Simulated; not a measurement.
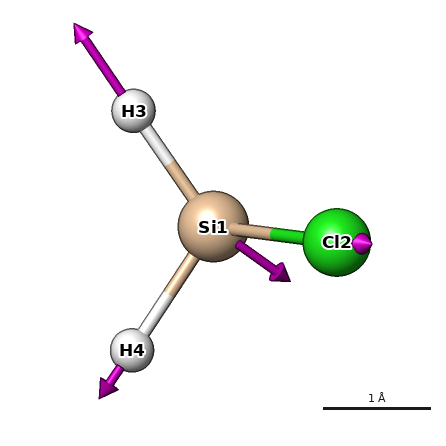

Arrows show the forces on the atoms, 0.2 Å of arrow for 1 eV/Å; forces under a tenth of the largest aren't drawn. The species is neutral and a spin doublet. Level of theory: r2SCAN-D4/def2-TZVPP.

On which atom is the force largest, and how large is it?

Answer. On H3: 4.10 eV/Å.

Which bond do the forces act along most?

Answer. Si1–H3, now 1.324 Å: the forces push its atoms apart, so a first step downhill lengthens it.

List the force components in the frame of the picture (x right, y up, z towards the viewer), in eV/Å.

```tsv
atom	Fx	Fy	Fz
Si1	2.51	−1.80	−1.20
Cl2	0.84	−0.04	1.17
H3	−2.30	3.38	0.22
H4	−1.05	−1.55	−0.19
```

Time and hardware: the r2SCAN-D4/def2-TZVPP run behind this (4 atoms in its input) took 1.8 s (wall time) on 4 threads (processor not recorded). The program was a development build.
